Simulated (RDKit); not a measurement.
# C3H7P (SMILES C1CPC1) at 3 levels

We compute a comparison of 3 runs (MMFF94, UFF, extended Hückel) of C3H7P. The job is set up through a Python script.

The results are computed with RDKit 2026.09.1.

2 further runs of the same task are left out: 2 set aside as unsound or not needed.

### 1 The system as given

C3H7P: 11 atoms, total charge 0, spin state singlet. SMILES: `C1CPC1`. The shape is that of a GFN2-xTB optimisation.

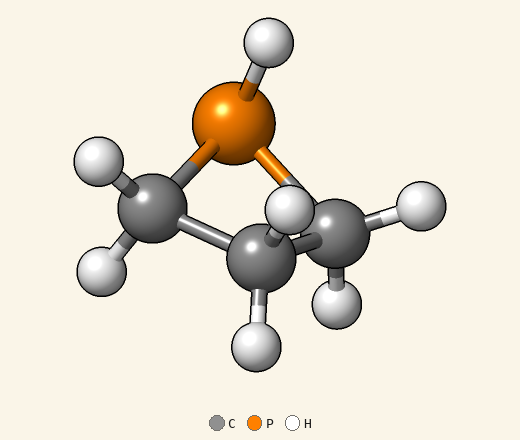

Viewed from a chosen angle; carbon grey, phosphorus orange, hydrogen white.

### 2 A single-point energy at MMFF94 (run 1)

mol.xyz

```xyz
11

C     -0.231480     0.583070    -0.572850
C     -0.951570    -0.675230    -0.072230
P      0.394120    -1.005800     1.196420
C      1.150230     0.207360    -0.022800
H     -0.274550     0.746170    -1.650890
H     -0.616950     1.473380    -0.075280
H     -0.956530    -1.469430    -0.820340
H     -1.962630    -0.544700     0.309810
H     -0.050440     0.003650     2.067900
H      1.749280     1.013840     0.397070
H      1.750530    -0.332300    -0.756810
```

ff.py

```python
# MMFF94 energy with RDKit
import json
import numpy as np
from rdkit import Chem
from rdkit.Chem import AllChem
from rdkit.Chem import rdDetermineBonds

m = Chem.MolFromXYZFile("mol.xyz")
rdDetermineBonds.DetermineBonds(m, charge=0)
print("perceived SMILES:", Chem.MolToSmiles(Chem.RemoveHs(m)))
symbols = [a.GetSymbol() for a in m.GetAtoms()]
start = m.GetConformer().GetPositions().copy()

props = AllChem.MMFFGetMoleculeProperties(m, mmffVariant="MMFF94")
ff = AllChem.MMFFGetMoleculeForceField(m, props)
e = ff.CalcEnergy()
g = np.array(ff.CalcGrad()).reshape(-1, 3)
print(f"MMFF94 energy {e:.5f} kcal/mol, gradient norm {np.linalg.norm(g):.4f} kcal/mol/angstrom")
print("atom  type  charge   gradient")
for i, a in enumerate(symbols):
    print(f"{a:<2}{i + 1:<3} {props.GetMMFFAtomType(i):4d} {props.GetMMFFPartialCharge(i):8.4f}  " + " ".join(f"{c:9.4f}" for c in g[i]))
names = ["Bond", "Angle", "StretchBend", "Oop", "Torsion", "VdW", "Ele"]
terms = []
for name in names:
    for other in names:
        getattr(props, f"SetMMFF{other}Term")(other == name)
    terms.append(AllChem.MMFFGetMoleculeForceField(m, props).CalcEnergy())
    print(f"{name:<12} {terms[-1]:11.5f} kcal/mol")
json.dump(dict(symbols=symbols, start=start.tolist(), energy=e, gradient=g.tolist(), charges_other=[props.GetMMFFPartialCharge(i) for i in range(len(symbols))], atom_types=[str(props.GetMMFFAtomType(i)) for i in range(len(symbols))], energy_term_names=names, energy_terms=terms), open("results.json", "w"))
```

On the command line:

```
$ python ff.py
```

Log:

```text
perceived SMILES: C1CPC1
MMFF94 energy 12.85884 kcal/mol, gradient norm 54.3448 kcal/mol/angstrom
atom  type  charge   gradient
C 1     20   0.0000     1.7606   -3.3734  -17.9173
C 2     20   0.1230    -8.9153   15.3682    5.2161
P 3     26  -0.3420    11.4076  -28.7297   26.3742
C 4     20   0.1230    -4.9538   16.9412    5.2507
H 5      5   0.0000     0.3654   -0.9660    2.0245
H 6      5   0.0000     3.1607   -7.6019    1.6913
H 7      5   0.0000    -0.8955    4.8463   -0.7662
H 8      5   0.0000    -0.3720   -1.3307   -6.2066
H 9     71   0.0960    -0.3245    1.2436   -8.7262
H 10     5   0.0000     1.5551   -0.5118   -6.1499
H 11     5   0.0000    -2.7882    4.1141   -0.7905
Bond             0.30458 kcal/mol
Angle            5.58663 kcal/mol
StretchBend      0.16101 kcal/mol
Oop              0.00000 kcal/mol
Torsion          5.12814 kcal/mol
VdW              1.67848 kcal/mol
Ele              0.00000 kcal/mol
```

Run time: 0.16 s. Hardware: 1 thread of AMD EPYC 9R14 (Zen 4), shared host.

### 3 A single-point energy at UFF (run 2)

mol.sdf

```

     RDKit          3D

 11 11  0  0  0  0  0  0  0  0999 V2000
   -0.2315    0.5831   -0.5728 C   0  0  0  0  0  0  0  0  0  0  0  0
   -0.9516   -0.6752   -0.0722 C   0  0  0  0  0  0  0  0  0  0  0  0
    0.3941   -1.0058    1.1964 P   0  0  0  0  0  0  0  0  0  0  0  0
    1.1502    0.2074   -0.0228 C   0  0  0  0  0  0  0  0  0  0  0  0
   -0.2746    0.7462   -1.6509 H   0  0  0  0  0  0  0  0  0  0  0  0
   -0.6170    1.4734   -0.0753 H   0  0  0  0  0  0  0  0  0  0  0  0
   -0.9565   -1.4694   -0.8203 H   0  0  0  0  0  0  0  0  0  0  0  0
   -1.9626   -0.5447    0.3098 H   0  0  0  0  0  0  0  0  0  0  0  0
   -0.0504    0.0036    2.0679 H   0  0  0  0  0  0  0  0  0  0  0  0
    1.7493    1.0138    0.3971 H   0  0  0  0  0  0  0  0  0  0  0  0
    1.7505   -0.3323   -0.7568 H   0  0  0  0  0  0  0  0  0  0  0  0
  2  1  1  0
  3  2  1  0
  4  3  1  0
  4  1  1  0
  5  1  1  0
  6  1  1  0
  7  2  1  0
  8  2  1  0
  9  3  1  0
 10  4  1  0
 11  4  1  0
M  END
$$$$
```

ff.py

```python
# UFF energy with RDKit
import json
import numpy as np
from rdkit import Chem
from rdkit.Chem import AllChem

molecule = Chem.MolFromMolFile("mol.sdf", removeHs=False)
symbols = [a.GetSymbol() for a in molecule.GetAtoms()]
start = molecule.GetConformer().GetPositions().copy()

ff = AllChem.UFFGetMoleculeForceField(molecule)
e = ff.CalcEnergy()
g = np.array(ff.CalcGrad()).reshape(-1, 3)
print(f"UFF energy {e:.5f} kcal/mol, gradient norm {np.linalg.norm(g):.4f} kcal/mol/angstrom")
json.dump(dict(symbols=symbols, start=start.tolist(), energy=e, gradient=g.tolist()), open("results.json", "w"))
```

On the command line:

```
$ python ff.py
```

Log:

```text
UFF energy 52.24214 kcal/mol, gradient norm 82.3758 kcal/mol/angstrom
```

It took 0.14 s on 1 thread of AMD EPYC 9R14 (Zen 4), shared host.

### 4 Energy and one-electron properties at extended Hückel (run 3)

mol.xyz is that of step 2.

ff.py

```python
# eht eht with RDKit
import json
import numpy as np
from rdkit import Chem
from rdkit.Chem import AllChem
from rdkit.Chem import rdDetermineBonds
from rdkit.Chem import rdEHTTools

molecule = Chem.MolFromXYZFile("mol.xyz")
symbols = [a.GetSymbol() for a in molecule.GetAtoms()]
start = molecule.GetConformer().GetPositions().copy()

ok, res = rdEHTTools.RunMol(molecule, keepOverlapAndHamiltonianMatrices=True)
if not ok:
    raise RuntimeError("the extended Hueckel run failed")
eps = np.array(res.GetOrbitalEnergies())
nel = res.numElectrons
homo = (nel + 1) // 2 - 1
print(f"{res.numOrbitals} orbitals, {nel} valence electrons, sum of one-electron energies {res.totalEnergy:.4f} eV")
for i in range(max(0, homo - 3), min(len(eps), homo + 4)):
    print(f"{i + 1:4d} {eps[i]:10.4f} eV", "(HOMO)" if i == homo else "(LUMO)" if i == homo + 1 else "")
q = np.array(res.GetAtomicCharges())
print("Mulliken charges:", " ".join(f"{a}{i + 1}={c:+.3f}" for i, (a, c) in enumerate(zip(symbols, q))))
op = res.GetReducedOverlapPopulationMatrix()
pairs = [(k, i, op[i * (i + 1) // 2 + k]) for i in range(len(symbols)) for k in range(i) if abs(op[i * (i + 1) // 2 + k]) > 0.1]
print("reduced overlap populations above 0.1")
for k, i, p in pairs:
    print(f"  {symbols[k]}{k + 1}-{symbols[i]}{i + 1} {p:7.3f}")
json.dump(dict(symbols=symbols, start=start.tolist(), energy=res.totalEnergy * 23.060548, homo=eps[homo], lumo=eps[homo + 1] if homo + 1 < len(eps) else None, orbital_energies=eps.round(4).tolist(), charges_mulliken=q.tolist(), bond_orders=[[k + 1, i + 1, round(p, 4)] for k, i, p in pairs], nel=nel), open("results.json", "w"))
```

On the command line:

```
$ python ff.py
```

Log:

```text
23 orbitals, 24 valence electrons, sum of one-electron energies -421.7573 eV
   9   -14.7294 eV
  10   -14.1039 eV
  11   -13.1919 eV
  12   -12.2223 eV (HOMO)
  13    -1.0371 eV (LUMO)
  14     1.6901 eV
  15     1.8453 eV
Mulliken charges: C1=+0.004 C2=-0.087 P3=+0.009 C4=-0.087 H5=+0.005 H6=+0.014 H7=+0.032 H8=+0.018 H9=+0.042 H10=+0.018 H11=+0.032
reduced overlap populations above 0.1
  C1-C2   0.716
  C1-P3  -0.155
  C2-P3   0.646
  C1-C4   0.716
  P3-C4   0.646
  C1-H5   0.796
  C1-H6   0.805
  C2-H7   0.790
  C2-H8   0.798
  P3-H9   0.792
  C4-H10   0.798
  C4-H11   0.790
```

Wall time 0.16 s (1 thread of AMD EPYC 9R14 (Zen 4), shared host).

Atomic charges (e):

```
atom  Mulliken
  C1    +0.004
  C2    -0.087
  P3    +0.009
  C4    -0.087
  H5    +0.005
  H6    +0.014
  H7    +0.032
  H8    +0.018
  H9    +0.042
 H10    +0.018
 H11    +0.032
```

### 5 The series

```
run            level        task  energy (Eh)  largest force (eV/Å)  wall time
  1           MMFF94      energy     0.020492                 1.762     0.16 s
  2              UFF      energy     0.083253                 1.679     0.14 s
  3  extended Hückel  properties   -15.499296                     –     0.16 s
```

### 6 Summary of results

```
                      quantity         value
run 3: sum of orbital energies  -15.49930 Eh
            run 3: HOMO energy     -12.22 eV
            run 3: LUMO energy      -1.04 eV
          run 3: HOMO–LUMO gap      11.19 eV
```

Force-field and semi-empirical energies have zeros of their own, so their totals don't compare. All runs together took 0.46 s, the longest 0.16 s.
